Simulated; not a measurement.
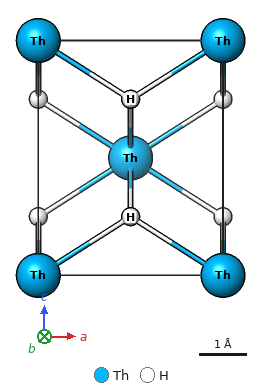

Starting structure of crystalline ThH2 (built on the ThH2 type) (coarse preliminary run). Style: ball-and-stick. Shown: the conventional cell (2 times the calculation's cell), along the b axis. Lengths and directions refer to the drawn axes.

Case: volume 13.615 Å^3/atom.

The calculation used DFT PBE, scalar-relativistic, plane waves, PAW.

Input file:
```yaml
crystal:
  lattice:
    - [-2.0026686852, 2.0026686852, 2.5460554688]
    - [2.0026686852, -2.0026686852, 2.5460554688]
    - [2.0026686852, 2.0026686852, -2.5460554688]
  atoms:
    - { symbol: Th, position: [0.0, 0.0, 0.0] }
    - { symbol: H, position: [0.75, 0.25, 0.5] }
    - { symbol: H, position: [0.25, 0.75, 0.5] }
basis:
  ecutwfc: 420
  ecutrho_ratio: 4
kpoints:
  mp_grid: { grid: [6, 6, 6] }
hamiltonian:
  xc: pbe
scf:
  occupations: { method: gaussian, width: 0.05 }
output:
  forces: true
  stress: true
  eigenvalues: true
relax:
  f_tol: 0.01
  max_steps: 40
  cell: { stress_tol: 0.1, fix: [volume] }
```

Launched with:
```bash
dft run input.yaml --threads 8 --pin off --max-ram 12288MiB --backend cpu --events-out ev --progress --plain --runs-dir out
```

**What does the optimiser find from here?**

No atom moves by more than 0.005 Å relative to the cell. The drawn cell changes at constant volume: a = b 4.005 → 4.020 Å (+0.4 %), c 5.092 → 5.055 Å (−0.7 %). The space group stays I4/mmm (No. 139). After 1 accepted move (2 points after the start) the energy has fallen by 0.7 meV per cell of the calculation. All forces vanish by symmetry, so only the cell relaxes. Pressure: 0.05 GPa at the start and −0.07 GPa at the end. The SCF was repeated once at an unchanged geometry on a basis and grid sized afresh for the cell, which shifted the energy by less than 0.05 meV per cell of the calculation at most. Cost: 0.83 s on 8 threads of Arm Neoverse V2, on a shared host, peak memory 0.41 GiB.

History of the run:

```json
{"step": "0", "E − E(0), meV/atom": "0.00", "pressure, GPa": "0.05", "note": ""}
{"step": "1", "E − E(0), meV/atom": "-0.23", "pressure, GPa": "-0.07", "note": ""}
{"step": "2", "E − E(0), meV/atom": "-0.23", "pressure, GPa": "-0.07", "note": "same geometry, new basis"}
```

The structure at the end:

```xyz
3
Lattice="-2.0101 2.0101 2.5274 2.0101 -2.0101 2.5274 2.0101 2.0101 -2.5274" Properties=species:S:1:pos:R:3 pbc="T T T"
Th    0.0000    0.0000    0.0000
H     0.0000    2.0101    1.2637
H     2.0101    0.0000    1.2637
```
